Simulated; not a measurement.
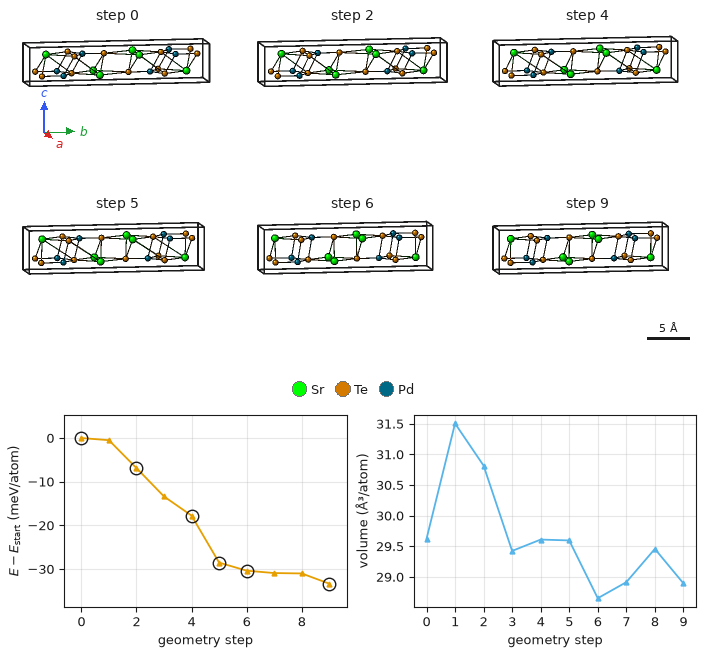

Frames of a relaxation of a crystal of SrTe$_{2}$Pd (built on the YSi2Ni-63 type type), marked on the history of the run. The picture is a ball-and-stick view of the conventional cell (2 times the calculation's cell), seen slightly off an axis. Lengths and directions refer to the drawn axes.

These are results of an electronic-structure code, DFT, r2SCAN+rVV10, plane waves, PAW, not measurements.

Input
```yaml
crystal:
  lattice:
    - [2.2937335501, -11.0012066449, 0.0]
    - [2.2937335501, 11.0012066449, 0.0]
    - [0.0, 0.0, 4.6954854106]
  atoms:
    - { symbol: Sr, position: [0.6092519571, 0.3907480429, 0.25] }
    - { symbol: Sr, position: [0.3907480429, 0.6092519571, 0.75] }
    - { symbol: Te, position: [0.9319216322, 0.0680783678, 0.25] }
    - { symbol: Te, position: [0.0680783678, 0.9319216322, 0.75] }
    - { symbol: Te, position: [0.2486395857, 0.7513604143, 0.25] }
    - { symbol: Te, position: [0.7513604143, 0.2486395857, 0.75] }
    - { symbol: Pd, position: [0.8115581517, 0.1884418483, 0.25] }
    - { symbol: Pd, position: [0.1884418483, 0.8115581517, 0.75] }
kpoints:
  mp_grid: { grid: [6, 6, 6] }
hamiltonian:
  xc: r2scan
  dispersion: rvv10
scf:
  occupations: { method: fermi_dirac, width: 0.03 }
relax:
  f_tol: 0.01
  cell: {}
  max_steps: 120
output:
  write_density: true
  write_potential: true
  elf: true
  volumetric_format: npy
```

Launched with:
```bash
dft run input.yaml --threads 4 --pin off --max-ram 4608MiB --backend cpu --events-out ev --progress --plain --runs-dir out
```

Q: Describe the path.

A: The run was cut off at its time limit before the relaxation converged, so the last structure is only a point on the way. The largest moves relative to the cell, 0.53 Å, are those of Te5 and Te6. Te5 goes along +b. Largest moves by element: Te 0.53 Å, Sr 0.47 Å, Pd 0.18 Å. The volume changes by −2.4 %, with a 4.587 → 4.220 Å (−8.0 %), b 22.002 → 20.720 Å (−5.8 %), c 4.695 → 5.288 Å (+12.6 %). Among the contacts that change: Sr1–Te6 3.910 → 4.748 Å, Sr1–Te3 4.526 → 3.822 Å, Sr1–Te5 3.830 → 3.525 Å, Te3–Pd7 2.648 → 2.698 Å. Bond angles that change, for instance: Te5–Pd8–Te5 121.1° → 157.3°, Pd7–Te6–Pd7 121.1° → 157.3°, Te4–Pd8–Te5 119.4° → 101.4°. The space group stays Cmcm (No. 63). After 9 geometry steps the energy has fallen by 33.3 meV per atom. Largest force component: 0.16 eV/Å at the start, 0.028 eV/Å at the end. The pressure goes from 1.13 to 0.16 GPa. From step 0 to 2: Te atoms move most (0.08 Å), volume +4.0 %, energy −6.9 meV per atom. From step 2 to 4: Sr atoms move most (0.23 Å), volume −3.9 %, energy −10.9 meV per atom. From step 4 to 5: Te atoms move most (0.19 Å), energy −10.8 meV per atom. From step 5 to 6: Sr atoms move most (0.19 Å), volume −3.2 %, energy −1.8 meV per atom. From step 6 to 9: Sr atoms move most (0.08 Å), volume +0.8 %, energy −3.0 meV per atom.

```tsv
step	E − E(0), meV/atom	largest force component, eV/Å	pressure, GPa	volume, Å³/atom
0	0.00	0.1607	1.13	29.621
1	-0.49	0.3009	-0.31	31.506
2	-6.88	0.1355	-0.33	30.818
3	-13.37	0.1858	0.44	29.426
4	-17.75	0.0909	0.19	29.611
5	-28.51	0.0899	-0.52	29.597
6	-30.36	0.1349	0.35	28.653
7	-30.90	0.1178	0.33	28.915
8	-30.99	0.1423	-0.95	29.458
9	-33.33	0.0280	0.16	28.896
```

The r2SCAN+rVV10 relaxation behind this (8 atoms in its input) was stopped at its time limit after 7.6 min of wall time on 4 threads of Arm Neoverse V1, with a peak memory of 1.9 GiB. The host was shared, so the time is rough. The program was a development build.
